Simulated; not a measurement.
# CH3FZn: the cost of one run

Computed with an electronic-structure code, Gaussian basis. Level: PBE0-D4/def2-TZVP structures, single points in def2-TZVPP, no counterpoise correction.

Levels: SPW92, PBE-D4, BLYP-D4, r2SCAN-D4, B97M-V, PBE0-D4, B3LYP-D4, r2SCAN0-D4, BHLYP-D4, CAM-B3LYP-D4, wB97X-V, wB97M-V, B2PLYP, PBE-QIDH, RPA on PBE, Hartree-Fock, MP2, CCSD, CCSD(T).

Cores are frozen in the correlated methods. The 3s and 3p shells of Cu and Zn are frozen; filled d shells are correlated. B3LYP uses VWN-RPA correlation. B2PLYP carries no dispersion term here.

94 further runs of the same task are left out: 94 set aside as unsound or not needed. Runs told in other sessions of the task aren't counted.

## (1) The starting structure

The complex: 11 atoms, charge 0, spin multiplicity 1.

Atoms are counted from 1 here; the program's logs count them from 0.

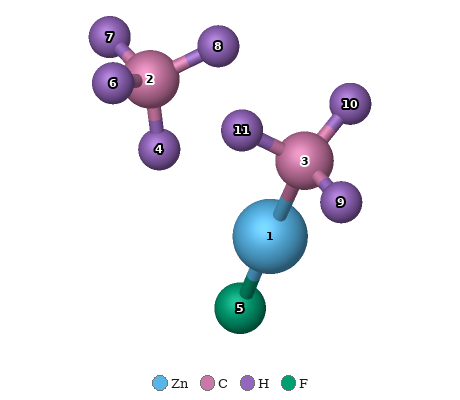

As it starts; zinc blue, carbon pink, hydrogen purple, fluorine teal; atoms are numbered from 1 in the order of the file.

Coordinates:

```
Zn   -1.18980    0.22618   -0.93065
C     1.49205    1.06199    0.67183
C    -1.27716   -1.58733   -0.32479
H     0.98221    1.77910    0.02629
F    -1.14356    1.88607   -1.51007
H     0.83509    0.75718    1.48749
H     2.38144    1.53218    1.09079
H     1.79337    0.18463    0.09776
H    -2.19367   -2.06801   -0.67081
H    -0.42336   -2.15210   -0.70382
H    -1.25661   -1.61990    0.76609
```

Its parts: CH₃FZn holds atoms 1, 3, 5, 9, 10, 11; CH₄ holds atoms 2, 4, 6, 7, 8. Each part counts its atoms afresh in its own runs.

## (2) Relaxing CH₃FZn alone

File relax-a/in.yaml:

```yaml
crystal:
  periodic: [false, false, false]
  atoms:
    - {symbol: Zn, position_ang: [-1.189797, 0.226180, -0.930647]}
    - {symbol: C, position_ang: [-1.277156, -1.587326, -0.324788]}
    - {symbol: F, position_ang: [-1.143563, 1.886071, -1.510074]}
    - {symbol: H, position_ang: [-2.193667, -2.068008, -0.670811]}
    - {symbol: H, position_ang: [-0.423363, -2.152099, -0.703818]}
    - {symbol: H, position_ang: [-1.256613, -1.619900, 0.766085]}
basis:
  gaussian: {orbitals: def2-TZVP}
hamiltonian: {xc: pbe0, dispersion: d4}
relax: {f_tol: 0.005, max_steps: 200}
```

The run is started by

```
> dft run in.yaml --threads 8 --pin off --events-out ev --progress --plain --max-ram 19148MiB
```

**Question.** How long does this run take on 8 threads of Arm Neoverse V2, shared host?

About 2.9 s.
